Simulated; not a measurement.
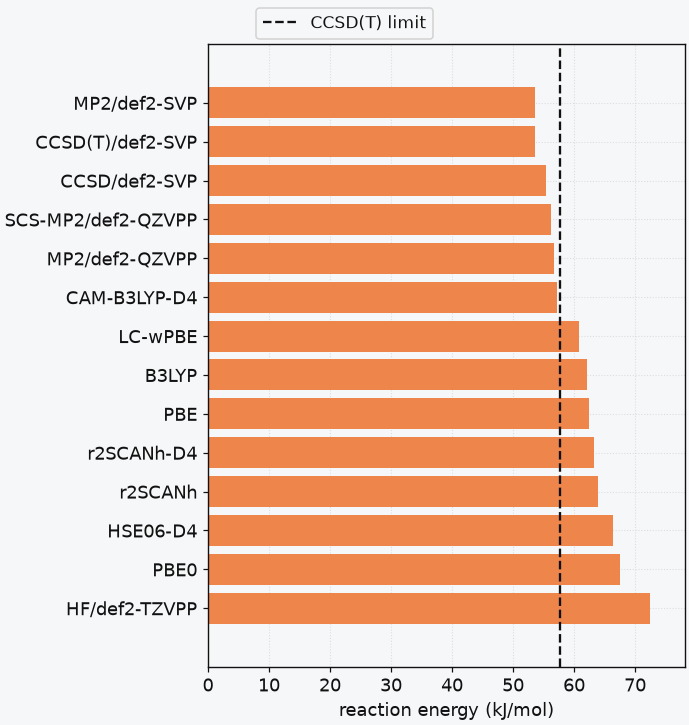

Electronic reaction energy of GaHSClF ([F][Ga]([SH])[Cl]) + CH₄O (CO) → CH₄FGaOS (C[O][Ga]([F])[SH]) + HCl (Cl) (SMILES in brackets) at several levels (functionals in def2-TZVPP unless a basis is named), isolated molecules at PBE0-D4 triple-zeta geometries, minima by their frequencies, no zero-point or thermal terms. The line is frozen-core CCSD(T) at the basis limit (MP2 extrapolated from triple and quadruple zeta, plus CCSD(T) less MP2 in a smaller set). No dispersion term is added to LC-wPBE, B3LYP, PBE, r2SCANh and PBE0. The distance of MP2/def2-SVP, CCSD(T)/def2-SVP, CCSD/def2-SVP, SCS-MP2/def2-QZVPP and MP2/def2-QZVPP to the limit includes basis error.

Q: Which level comes closest to the line (CCSD(T) limit), and which misses most?

A: Closest CAM-B3LYP-D4 (57.2 kJ/mol), against 57.7 kJ/mol; farthest HF/def2-TZVPP (72.4 kJ/mol).

Q: What do zero-point energy and temperature add?

A: Zero-point change −10.8 kJ/mol; at 298.15 K and 1 bar the CCSD(T) limit plus thermal terms gives an enthalpy of reaction of 49.6 and a free energy of 52.8 kJ/mol (harmonic PBE0-D4 modes, ideal gas).

Known limits of this run: no scalar relativity up to krypton; outer-core shells are correlated without core-valence functions, which makes the correlated values less sure; one conformer of each flexible molecule.
